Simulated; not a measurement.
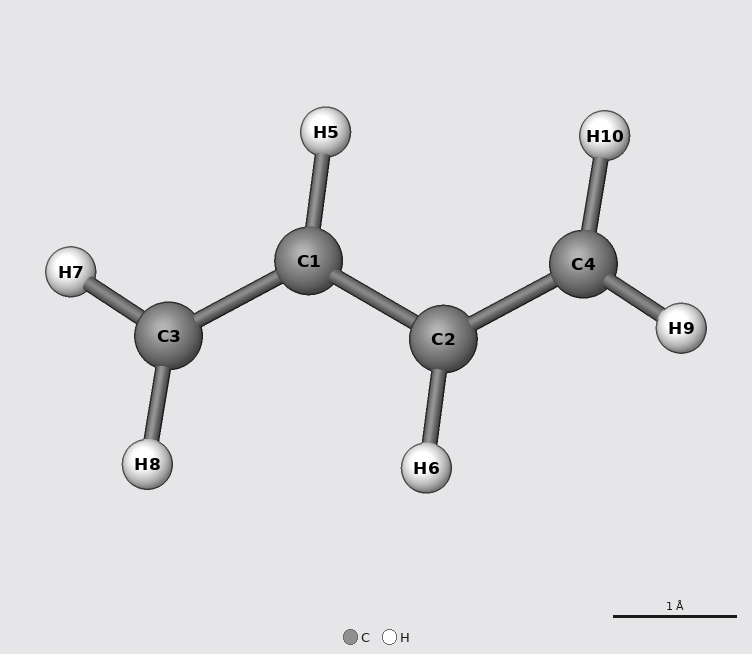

The species has charge +1 and is a spin doublet. Geometry: a fixed input geometry, not necessarily a minimum. Basis: def2-SVP. Computed at fixed atoms with the program. R, U and RO name restricted, unrestricted and restricted open-shell orbitals; core potentials come with def2 and Stuttgart sets past Kr, some runs use density fitting (about 1 meV), and each entry rests on the lowest determinant that the runs found.

```xyz
10
charge 1, multiplicity 2
C     0.4164   -0.4490   -0.3925
C    -0.4164    0.4490    0.3925
C     1.0979   -0.0846   -1.4877
C    -1.0979    0.0846    1.4877
H     0.4746   -1.4879   -0.0451
H    -0.4746    1.4879    0.0451
H     1.7109   -0.7974   -2.0442
H     1.0631    0.9432   -1.8629
H    -1.7109    0.7974    2.0442
H    -1.0631   -0.9432    1.8629
```

Give total energies (hartree), correlation energies and ⟨S²⟩ of the determinant for U-MP2 (4 frozen); UHF.

```tsv
method	energy (Eh)	correlation (mEh)	⟨S²⟩
UHF	-154.5297	–	0.89
U-MP2 (4 frozen)	-155.0097	-480.0	0.89
```
